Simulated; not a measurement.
# MgSe (001) on Ir(100): work function and capacitance, part 2 of 5

How does MgSe (001) on Ir(100) act as a gate dielectric or work-function layer?

Plane-wave DFT, PBE, built-in PAW.

So far, work function, upper face (eV): step 2 (the bare metal) 5.55.

## Step 3: Film on the metal, relaxed, 10 atoms, units 1

System of this step: 1 unit of MgSe (001) on Ir(100). The cell holds 10 atoms: 8 Ir, 1 Mg and 1 Se. Cell: a = 3.861 Å, b = 3.861 Å, c = 26.696 Å, α = 90.0°, β = 90.0°, γ = 90.0°. Regions: metal, 8 atoms (8 Ir); film, 2 atoms (1 Mg and 1 Se). Vacuum lies along c.

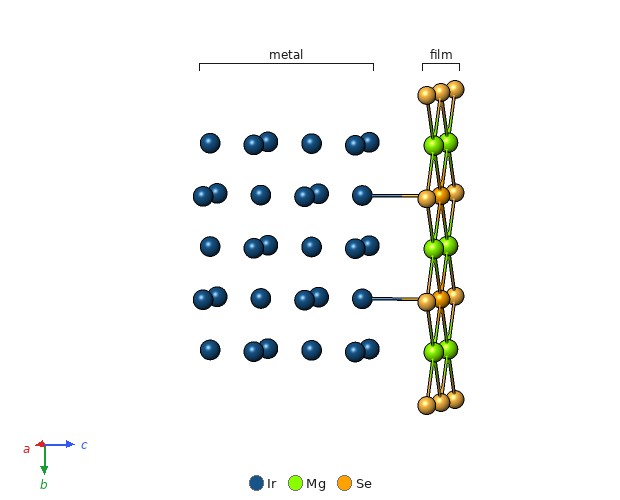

The cell of this step (iridium blue, magnesium green, selenium orange). 1×2×1 cells are drawn. Some periodic images of atoms are drawn too.

The structure is relaxed first, because levels and dipoles at a surface follow the positions of the outer atoms.

The input, input.yaml:

```yaml
crystal:
  lattice:
    - [3.86080303, 0.0, 0.0]
    - [0.0, 3.86080303, 0.0]
    - [0.0, 0.0, 26.6961574672]
  atoms:
    - { symbol: Ir, position: [0.0, 0.5, 0.3371271694] }
    - { symbol: Ir, position: [0.5, 0.0, 0.3371271694] }
    - { symbol: Ir, position: [0.0, 0.0, 0.4087374435] }
    - { symbol: Ir, position: [0.5, 0.5, 0.4087374435] }
    - { symbol: Ir, position: [0.0, 0.5, 0.4803477177] }
    - { symbol: Ir, position: [0.5, 0.0, 0.4803477177] }
    - { symbol: Ir, position: [0.0, 0.0, 0.5519579919] }
    - { symbol: Ir, position: [0.5, 0.5, 0.5519579919] }
    - { symbol: Mg, position: [0.0, 0.0, 0.6628728306] }
    - { symbol: Se, position: [0.5, 0.5, 0.6628728306] }
kpoints:
  mp_grid: { grid: [10, 10, 1] }
hamiltonian:
  xc: pbe
scf:
  occupations: { method: fermi_dirac, width: 0.1 }
  convergence: { dr2_threshold: 1.0e-09 }
efield:
  axis: 3
  dipole_correction: true
  ramp_position: 0.97
  ramp_width: 0.06
relax:
  f_tol: 0.01
  max_steps: 90
  constraints: [{ sites: [0, 1, 2, 3] }]
output:
  write_potential: true
  write_density: true
  volumetric_format: npy
```

On the command line:

```bash
$ dft run input.yaml --threads 4 --pin off --max-ram 12288MiB --backend cpu --events-out ev --progress --plain --runs-dir out
```

Numbers of over 12 decimals in the logs are rounded to 6 here.

What it wrote:

```text
[...]
Crystal: 10 atoms, lattice volume = 397.928 Å³
Basis set: ecut = 420 eV, 7849 PW (Γ), exchange–correlation on 54×54×360 points (8 copies of the dense FFT grid, shifted against one another)
Bands: 98, of which v1, the nominal top of the filled ones, is band 81 counted from 1 (80 counted from 0)
Symmetry: 8 space group operations
[...]
k-points: 21 of 100
[...]
SCF iter   1: F=—  HF=-102872.786065 eV  |F-HF|=—  |Δ(HF+E_count)|=         —  Δρ=8.94e-3  dr2=5.35e0  ethr=1.77e-3  p=0.168 e·Å  D=7.65e-2 V/Å  ΔV_dip=-2.04 eV  dr2_dipole=1.70e0  V_vac-E_F(+/−)=3.23/5.27 eV  ⟨swp⟩=8.2  Hψ=8726  notcnv=0  defer=26
[...]
SCF iter  11: F=-102872.677916 eV  HF=-102872.677916 eV  |F-HF|=6.78e-9  |Δ(HF+E_count)|=   1.03e-8  Δρ=2.34e-7  dr2=3.76e-10  ethr=1.00e-12  p=0.161 e·Å  D=7.31e-2 V/Å  ΔV_dip=-1.95 eV  dr2_dipole=2.77e-12  V_vac-E_F(+/−)=3.58/5.53 eV  ⟨swp⟩=9.0  Hψ=12777  notcnv=0
SCF 1 converged in 11 iterations: F = -102872.677916 eV  dr2 = 3.76e-10
[...]
relax step   1: F+E_penalty+E_count = -102872.67791630 eV  Δ(F+E_penalty+E_count) = +0.000e0 eV  max|allowed force component| = 1.078e0 eV/Å  Δτ_max = 0.0000 Å  (11 SCF iters, accepted)
[...]
SCF iter  11: F=-102873.083810 eV  HF=-102873.083810 eV  |F-HF|=6.26e-10  |Δ(HF+E_count)|=   6.07e-9  Δρ=1.29e-7  dr2=7.38e-11  ethr=1.00e-12  p=0.172 e·Å  D=7.82e-2 V/Å  ΔV_dip=-2.09 eV  dr2_dipole=4.64e-12  V_vac-E_F(+/−)=3.48/5.57 eV  ⟨swp⟩=8.0  Hψ=11571  notcnv=0
SCF 2 converged in 11 iterations: F = -102873.083810 eV  dr2 = 7.38e-11
relax step   2: F+E_penalty+E_count = -102873.08381048 eV  Δ(F+E_penalty+E_count) = -4.059e-1 eV  max|allowed force component| = 7.929e-1 eV/Å  Δτ_max = 0.1950 Å  (11 SCF iters, accepted)
SCF iter   1: F=—  HF=-102873.205944 eV  |F-HF|=—  |Δ(HF+E_count)|=         —  Δρ=3.76e-3  dr2=3.54e-1  ethr=7.58e-4  p=0.172 e·Å  D=7.82e-2 V/Å  ΔV_dip=-2.09 eV  dr2_dipole=8.32e-2  V_vac-E_F(+/−)=3.50/5.59 eV  ⟨swp⟩=7.5  Hψ=5651  notcnv=0  defer=27
[...]
SCF iter  10: F=-102873.199827 eV  HF=-102873.199827 eV  |F-HF|=5.09e-9  |Δ(HF+E_count)|=   2.79e-8  Δρ=2.15e-7  dr2=3.44e-10  ethr=1.00e-12  p=0.162 e·Å  D=7.39e-2 V/Å  ΔV_dip=-1.97 eV  dr2_dipole=7.74e-12  V_vac-E_F(+/−)=3.59/5.57 eV  ⟨swp⟩=8.9  Hψ=12728  notcnv=0
SCF 3 converged in 10 iterations: F = -102873.199827 eV  dr2 = 3.44e-10
relax step   3: F+E_penalty+E_count = -102873.19982670 eV  Δ(F+E_penalty+E_count) = -1.160e-1 eV  max|allowed force component| = 5.232e-1 eV/Å  Δτ_max = 0.1949 Å  (10 SCF iters, accepted)
[...]
relax step   4: F+E_penalty+E_count = -102873.21544159 eV  Δ(F+E_penalty+E_count) = -1.561e-2 eV  max|allowed force component| = 3.191e-1 eV/Å  Δτ_max = 0.1040 Å  (10 SCF iters, accepted)
[...]
relax step   5: F+E_penalty+E_count = -102873.22267485 eV  Δ(F+E_penalty+E_count) = -7.233e-3 eV  max|allowed force component| = 1.439e-2 eV/Å  Δτ_max = 0.0361 Å  (9 SCF iters, accepted)
SCF iter   1: F=—  HF=-102873.223564 eV  |F-HF|=—  |Δ(HF+E_count)|=         —  Δρ=7.76e-5  dr2=9.12e-5  ethr=2.10e-7  p=0.158 e·Å  D=7.18e-2 V/Å  ΔV_dip=-1.92 eV  dr2_dipole=4.35e-5  V_vac-E_F(+/−)=3.63/5.55 eV  ⟨swp⟩=3.0  Hψ=3803  notcnv=0  defer=50
[...]
SCF iter   7: F=-102873.222703 eV  HF=-102873.222703 eV  |F-HF|=1.69e-9  |Δ(HF+E_count)|=   1.36e-8  Δρ=1.48e-7  dr2=1.84e-10  ethr=1.00e-12  p=0.159 e·Å  D=7.22e-2 V/Å  ΔV_dip=-1.93 eV  dr2_dipole=1.70e-11  V_vac-E_F(+/−)=3.62/5.55 eV  ⟨swp⟩=9.0  Hψ=12291  notcnv=0
SCF 6 converged in 7 iterations: F = -102873.222703 eV  dr2 = 1.84e-10
relax step   6: F+E_penalty+E_count = -102873.22270252 eV  Δ(F+E_penalty+E_count) = -2.767e-5 eV  max|allowed force component| = 6.116e-3 eV/Å  Δτ_max = 0.0026 Å  (7 SCF iters, accepted)
NSCF: frozen V_eff on 21 k-points
[...]
SCF converged after 7 iterations
Free energy (F): -102873.222703 eV
[...]
Internal energy: -102872.865005 eV  (E = F + TS)
E sigma→0 (E₀):  -102873.043854 eV
Entropy (-TS):   -0.357698 eV (-35.770 meV/atom)
Fermi energy:    5.355039 eV
Dipole field:    D = 0.072231 V/Å  (p = 0.158841 e·Å, saw-weighted, corrected)
Work function:   Φ+ = 3.6242 eV   Φ− = 5.5524 eV
[...]
--- Forces (eV/Å), atoms counted from 1 ---
  atom   1  Ir    -0.00000000     0.00000000     0.72566531
  atom   2  Ir     0.00000000     0.00000000     0.72566531
  atom   3  Ir    -0.00000000     0.00000000    -0.81192029
  atom   4  Ir     0.00000000     0.00000000    -0.63795383
  atom   5  Ir     0.00000000     0.00000000    -0.00053939
  atom   6  Ir    -0.00000000     0.00000000    -0.00053939
  atom   7  Ir     0.00000000     0.00000000     0.00040522
  atom   8  Ir    -0.00000000     0.00000000    -0.00477741
  atom   9  Mg    -0.00000000     0.00000000    -0.00211845
  atom  10  Se    -0.00000000     0.00000000     0.00611645
  max |Σ_I F_I| component: 3.54e-6 eV/Å
--- Band table (eV; the first three rows and the last of 21) ---
  k-point 0: bands = [... 77 lower, 5.4811, 5.4811, 5.7924, 6.1221, 6.2458, 6.3733, 6.4368, 6.4368, ... 13 higher]
  k-point 1: bands = [... 77 lower, 5.4037, 5.4197, 5.7355, 5.7916, 6.1087, 6.2435, 6.2758, 6.4126, ... 13 higher]
  k-point 2: bands = [... 77 lower, 5.1191, 5.1460, 5.2803, 5.5653, 5.7411, 5.8462, 5.9644, 6.2903, ... 13 higher]
  k-point 20: bands = [... 77 lower, 5.0745, 5.0823, 5.0823, 5.3059, 5.4298, 6.0003, 6.0003, 6.0484, ... 13 higher]
--- Relaxed structure (6 steps of the walk, 6 accepted, 0 SCFs on fresh bases) ---
  F+E_penalty+E_count = -102873.22270252 eV   max|allowed force component| = 6.116e-3 eV/Å
  atoms:
    - { symbol: Ir, position: [0.0, 0.5, 0.3371271694] }
    - { symbol: Ir, position: [0.5, 0.0, 0.3371271694] }
    - { symbol: Ir, position: [0.0, 0.0, 0.408737] }
    - { symbol: Ir, position: [0.5, 0.5, 0.408737] }
    - { symbol: Ir, position: [0, 0.5, 0.482526] }
    - { symbol: Ir, position: [0.5, 0.0, 0.482526] }
    - { symbol: Ir, position: [0, 0.0, 0.548987] }
    - { symbol: Ir, position: [0.5, 0.5, 0.556200] }
    - { symbol: Mg, position: [0, 0.0, 0.645895] }
    - { symbol: Se, position: [0.5, 0.5, 0.653099] }
```

Wall time 2.4 min (4 threads of Arm Neoverse V1, shared host); peak memory 1.3 GiB.

Relaxation path:

```csv
step,energy less that of the first step (eV),largest force component (eV/Å)
1,0.0000,1.0782
2,-0.4059,0.7929
3,-0.5219,0.5232
4,-0.5375,0.3191
5,-0.5448,0.0144
6,-0.5448,0.0061
```

The run keeps the 8 symmetry operations that it works with, so distortions that break them were not tested.

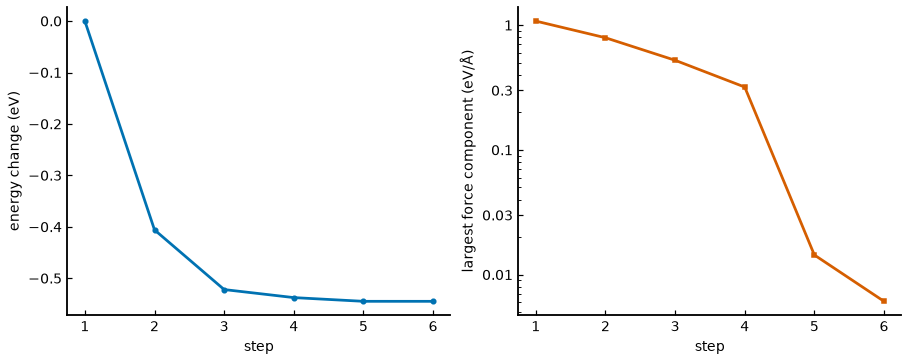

Energy and largest force along the relaxation.

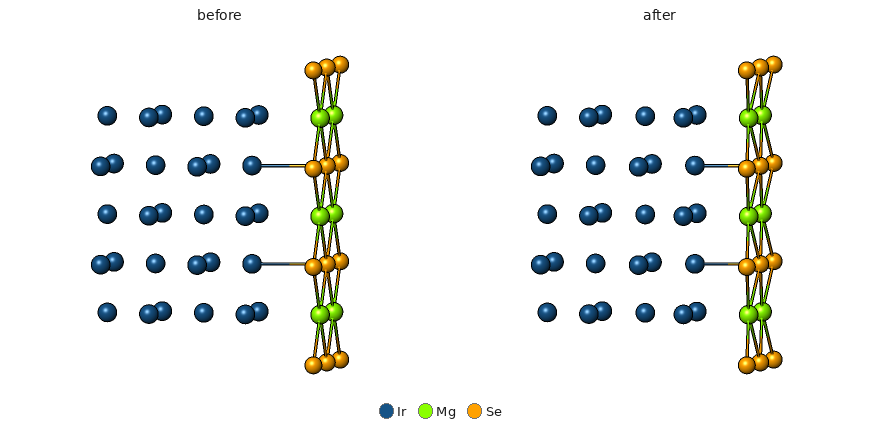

Before and after, at one scale.

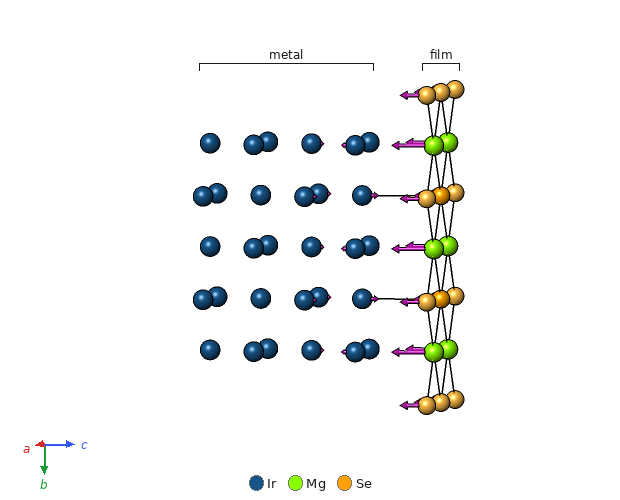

Displacements in the relaxation, exaggerated; the longest in the cell stands for 0.45 Å. 1×2×1 cells are drawn. Some periodic images of atoms are drawn too.

The atoms that moved most (Å):

```csv
atom,dx,dy,dz,length
Mg9,0.000,0.000,-0.453,0.453
Se10,0.000,0.000,-0.261,0.261
Ir8,0.000,0.000,0.113,0.113
Ir7,0.000,0.000,-0.079,0.079
Ir5,0.000,0.000,0.058,0.058
Ir6,0.000,0.000,0.058,0.058
```

Numbers from this step:

```
energy at zero smearing        : -102873.0439 eV
work function, upper face      : 3.624 eV
work function, lower face      : 5.552 eV
dipole along the normal        : 0.1588 e·Å
step between the vacuum levels : -1.928 eV
```

Running mean over 1.912 and then 2.73 Å of the planar mean; the ramp of the sawtooth is left out. Electron's electrostatic potential energy less the Fermi level against z:

| z (Å) | electron's electrostatic potential energy less the Fermi level (eV) |
| --- | --- |
| 4 | 5.55 |
| 6 | 5.25 |
| 8 | -3.59 |
| 10 | -12.7 |
| 12 | -13.1 |
| 14 | -12.8 |
| 16 | -6.55 |
| 18 | -2.42 |
| 20 | 3.13 |
| 22 | 3.62 |

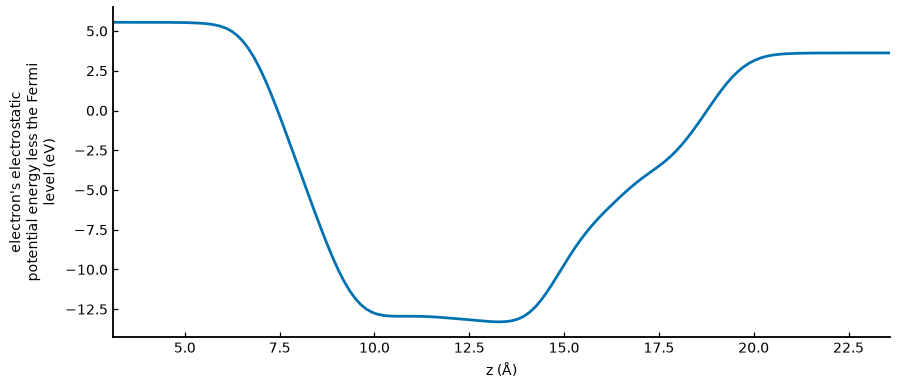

Electron's electrostatic potential energy less the Fermi level, plotted against z.

The relaxation took 6 steps and lowered the energy by 0.54 eV; the largest force on the free atoms ends at 0.0061 eV/Å.

The work function is now 3.62 eV, -1.93 eV from the bare metal.

## Step 4: Atoms held, 10 atoms, units 1, field 0.1 V/Å

A sawtooth potential applies the field, turning back in the middle of the vacuum. With the dipole correction the typed value is the field outside the slab. The induced dipole is small, so the SCF threshold is tight.

The input, input.yaml:

```yaml
crystal:
  lattice:
    - [3.86080303, 0.0, 0.0]
    - [0.0, 3.86080303, 0.0]
    - [0.0, 0.0, 26.6961574672]
  atoms:
    - { symbol: Ir, position: [0.0, 0.5, 0.3371271694] }
    - { symbol: Ir, position: [0.5, 0.0, 0.3371271694] }
    - { symbol: Ir, position: [0.0, 0.0, 0.4087374435] }
    - { symbol: Ir, position: [0.5, 0.5, 0.4087374435] }
    - { symbol: Ir, position: [0.0, 0.5, 0.482526011] }
    - { symbol: Ir, position: [0.5, 0.0, 0.482526011] }
    - { symbol: Ir, position: [0.0, 0.0, 0.5489867599] }
    - { symbol: Ir, position: [0.5, 0.5, 0.5561999378] }
    - { symbol: Mg, position: [0.0, 0.0, 0.6458945741] }
    - { symbol: Se, position: [0.5, 0.5, 0.6530991169] }
kpoints:
  mp_grid: { grid: [10, 10, 1] }
hamiltonian:
  xc: pbe
scf:
  occupations: { method: fermi_dirac, width: 0.1 }
  convergence: { dr2_threshold: 1.0e-10 }
efield:
  axis: 3
  dipole_correction: true
  ramp_position: 0.9497
  ramp_width: 0.0837
  amplitude: 0.1
output:
  write_potential: true
  write_density: true
  volumetric_format: npy
```

What it wrote:

```text
[...]
Crystal: 10 atoms, lattice volume = 397.928 Å³
Basis set: ecut = 420 eV, 7849 PW (Γ)
Bands: 98, of which v1, the nominal top of the filled ones, is band 81 counted from 1 (80 counted from 0)
Symmetry: 8 space group operations
[...]
k-points: 21 of 100
[...]
SCF iter   1: F=—  HF=-102874.694287 eV  |F-HF|=—  |Δ(HF+E_count)|=         —  Δρ=2.77e-2  dr2=7.07e0  ethr=3.10e-3  p=0.093 e·Å  D=4.21e-2 V/Å  ΔV_dip=-1.12 eV  dr2_dipole=5.52e-1  V_vac-E_F(+/−)=7.22/5.97 eV  ⟨swp⟩=8.7  Hψ=9095  notcnv=0  defer=21
[...]
SCF iter  13: F=-102873.243272 eV  HF=-102873.243272 eV  |F-HF|=2.76e-10  |Δ(HF+E_count)|=  3.93e-10  Δρ=7.15e-8  dr2=4.25e-11  ethr=1.00e-12  p=0.252 e·Å  D=1.15e-1 V/Å  ΔV_dip=-3.06 eV  dr2_dipole=4.59e-17  V_vac-E_F(+/−)=4.22/4.91 eV  ⟨swp⟩=13.5  Hψ=6232  notcnv=0
SCF 1 converged in 13 iterations: F = -102873.243272 eV  dr2 = 4.25e-11
[...]
SCF converged after 13 iterations
Free energy (F): -102873.243272 eV
[...]
Internal energy: -102872.885704 eV  (E = F + TS)
E sigma→0 (E₀):  -102873.064488 eV
Entropy (-TS):   -0.357568 eV (-35.757 meV/atom)
Fermi energy:    5.331196 eV
Dipole field:    D = 0.114705 V/Å  (p = 0.252246 e·Å, saw-weighted, corrected)
Work function:   not extracted (applied field tilts the vacuum); planar V_es + V_field profile in the machine report
[...]
--- Band table (eV; the first three rows and the last of 21) ---
  k-point 0: bands = [... 77 lower, 5.4584, 5.4584, 5.7680, 6.0982, 6.2230, 6.3496, 6.4132, 6.4132, ... 13 higher]
  k-point 1: bands = [... 77 lower, 5.3812, 5.3946, 5.7114, 5.7663, 6.0822, 6.2199, 6.2519, 6.3889, ... 13 higher]
  k-point 2: bands = [... 77 lower, 5.0959, 5.1233, 5.2575, 5.5411, 5.7183, 5.8224, 5.9409, 6.2666, ... 13 higher]
  k-point 20: bands = [... 77 lower, 5.0507, 5.0590, 5.0590, 5.2821, 5.4102, 5.9766, 5.9766, 6.0247, ... 13 higher]
```

Wall time 39 s (4 threads); peak memory 1.5 GiB.

The column dr2 measures how far the density is from self-consistency, as an energy; F and HF (Harris–Foulkes) agree once it is small.

Numbers from this step:

```
energy at zero smearing : -102873.0645 eV
dipole along the normal : 0.2522 e·Å
```

The dipole is 0.252 e·Å.

## Step 5: Atoms held, 10 atoms, units 1, field -0.1 V/Å

Edit input.yaml of step 4 so:

```diff
@@ -28,3 +28,3 @@
   ramp_width: 0.0837
-  amplitude: 0.1
+  amplitude: -0.1
 output:
```

What it wrote:

```text
[...]
Crystal: 10 atoms, lattice volume = 397.928 Å³
Basis set: ecut = 420 eV, 7849 PW (Γ)
Bands: 98, of which v1, the nominal top of the filled ones, is band 81 counted from 1 (80 counted from 0)
Symmetry: 8 space group operations
[...]
k-points: 21 of 100
[...]
SCF iter   1: F=—  HF=-102874.679624 eV  |F-HF|=—  |Δ(HF+E_count)|=         —  Δρ=2.77e-2  dr2=7.15e0  ethr=3.10e-3  p=-0.092 e·Å  D=-4.21e-2 V/Å  ΔV_dip=1.12 eV  dr2_dipole=4.95e-1  V_vac-E_F(+/−)=5.97/7.23 eV  ⟨swp⟩=8.8  Hψ=9113  notcnv=0  defer=20
[...]
SCF iter  13: F=-102873.211502 eV  HF=-102873.211502 eV  |F-HF|=1.89e-10  |Δ(HF+E_count)|=  4.37e-11  Δρ=7.27e-8  dr2=4.82e-11  ethr=1.00e-12  p=0.065 e·Å  D=2.97e-2 V/Å  ΔV_dip=-0.79 eV  dr2_dipole=1.09e-13  V_vac-E_F(+/−)=2.96/6.14 eV  ⟨swp⟩=13.9  Hψ=6186  notcnv=0
SCF 1 converged in 13 iterations: F = -102873.211502 eV  dr2 = 4.82e-11
[...]
SCF converged after 13 iterations
Free energy (F): -102873.211502 eV
[...]
Internal energy: -102872.853667 eV  (E = F + TS)
E sigma→0 (E₀):  -102873.032584 eV
Entropy (-TS):   -0.357835 eV (-35.783 meV/atom)
Fermi energy:    5.345172 eV
Dipole field:    D = 0.029736 V/Å  (p = 0.065391 e·Å, saw-weighted, corrected)
Work function:   not extracted (applied field tilts the vacuum); planar V_es + V_field profile in the machine report
[...]
--- Band table (eV; the first three rows and the last of 21) ---
  k-point 0: bands = [... 77 lower, 5.4702, 5.4702, 5.7832, 6.1122, 6.2322, 6.3633, 6.4268, 6.4268, ... 13 higher]
  k-point 1: bands = [... 77 lower, 5.3927, 5.4112, 5.7258, 5.7832, 6.1014, 6.2334, 6.2659, 6.4025, ... 13 higher]
  k-point 2: bands = [... 77 lower, 5.1086, 5.1351, 5.2695, 5.5558, 5.7300, 5.8364, 5.9542, 6.2802, ... 13 higher]
  k-point 20: bands = [... 77 lower, 5.0645, 5.0719, 5.0719, 5.2960, 5.4157, 5.9902, 5.9902, 6.0383, ... 13 higher]
```

The job ended after 39 s (4 threads; peak memory 1.5 GiB).

Numbers from this step:

* energy at zero smearing: -102873.0326 eV
* dipole along the normal: 0.06539 e·Å

The dipole is 0.0654 e·Å.

(Part 2 of 5 ends here.)

[Logs are printed without paths, hosts, clocks, repeated set-up lines and the standing remarks that a program may print on its own settings, such as how far it seeks lower states.]

[Hosts, paths, dates, database ids (printed as entryN), source tags and the programs' standing remarks are cut or masked in the printed files.]

[Maps of the electrostatic potential energy from the program leave out the sawtooth potential of an applied field or a dipole correction, so their vacuum need not be flat; planar profiles and work functions include it.]
